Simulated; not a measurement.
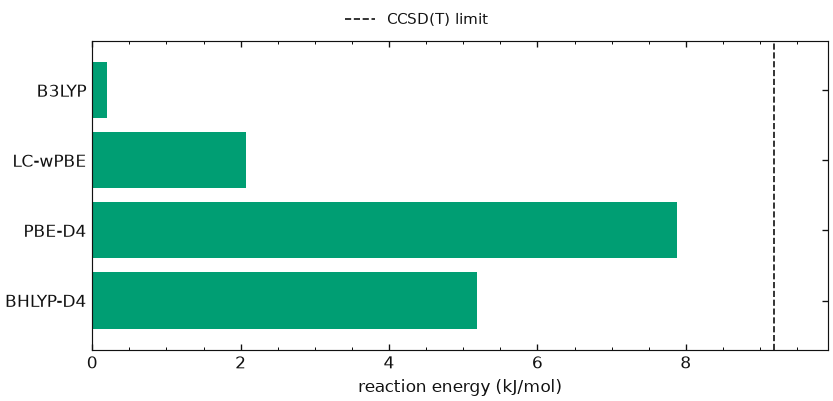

Electronic reaction energy of C₂H₇BFNO (CN(C)B(O)F) + NH₃ (N) → BNH₃OF (NB(O)F) + C₂H₇N (CNC) (SMILES in brackets) at several levels (functionals in def2-TZVPP unless a basis is named), isolated molecules at PBE0-D4 triple-zeta geometries, minima by their frequencies, no zero-point or thermal terms. The line is frozen-core CCSD(T) at the basis limit (MP2 extrapolated from triple and quadruple zeta, plus CCSD(T) less MP2 in a smaller set). No dispersion term is added to B3LYP and LC-wPBE.

Question: What do zero-point energy and temperature add?

Answer: Zero-point change 4.6 kJ/mol; at 298.15 K and 1 bar the CCSD(T) limit plus thermal terms gives an enthalpy of reaction of 10.3 and a free energy of 6.9 kJ/mol (harmonic PBE0-D4 modes, ideal gas).

Question: Give the values.

Answer:
```csv
level,kJ/mol,less CCSD(T) limit
B3LYP,0.2,−9.0
LC-wPBE,2.1,−7.1
PBE-D4,7.9,−1.3
BHLYP-D4,5.2,−4.0
CCSD(T) limit,9.2,0.0
```

Caveats: one conformer of each flexible molecule.
